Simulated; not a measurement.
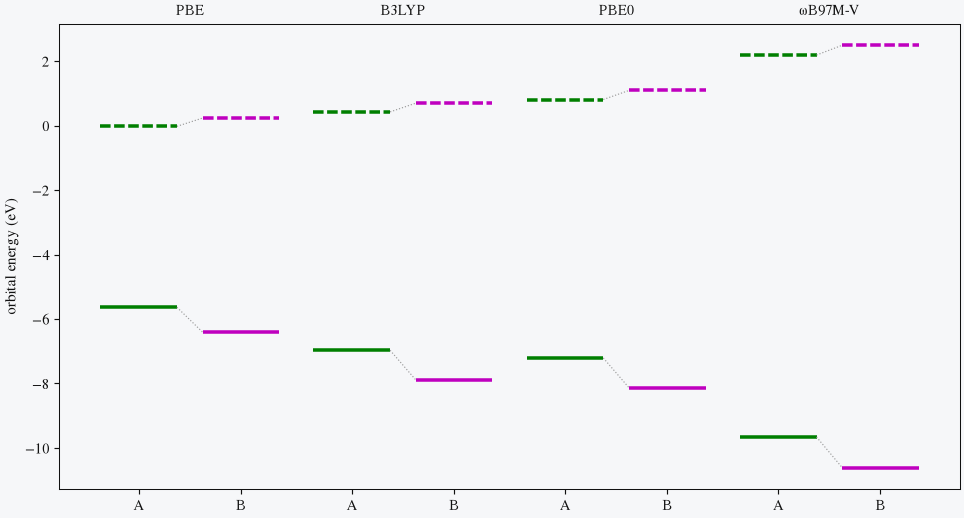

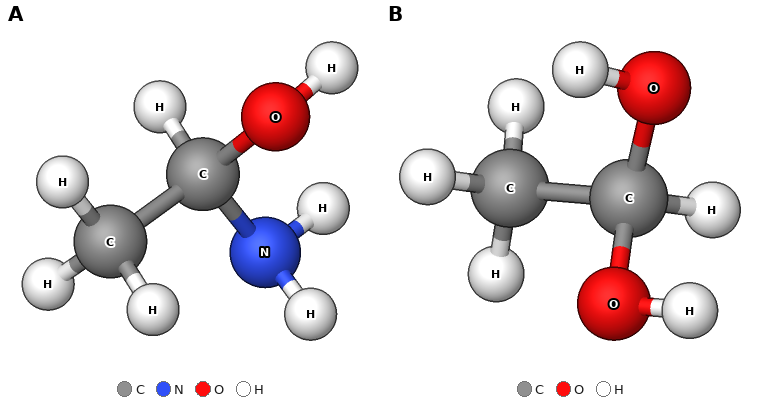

One change: A, C₂H₇NO (SMILES C[C@H](N)O), becomes B, C₂H₆O₂ (SMILES CC(O)O). NH₂ on C is replaced by OH. HOMO (solid) and LUMO (dashed) computed in def2-TZVPP at PBE0-D4/def2-TZVP geometries, both minima by their frequencies, gas phase. Empty levels above zero depend strongly on the basis.

What does the change do to HOMO and LUMO?

Answer. PBE: the HOMO falls by 0.77 eV, the LUMO rises by 0.26 eV, and the separation goes from 5.61 to 6.64 eV. B3LYP: the HOMO falls by 0.92 eV, the LUMO rises by 0.27 eV, and the separation goes from 7.39 to 8.58 eV. PBE0: the HOMO falls by 0.92 eV, the LUMO rises by 0.28 eV, and the separation goes from 8.02 to 9.22 eV. ωB97M-V: the HOMO falls by 0.95 eV, the LUMO rises by 0.30 eV, and the separation goes from 11.85 to 13.10 eV.

Do the functionals agree on the effect?

Answer. They agree on the direction for both levels; the HOMO shift lies between −0.95 and −0.77 eV and the LUMO shift between 0.26 and 0.30 eV, while the separations themselves differ by up to 6.5 eV between functionals.
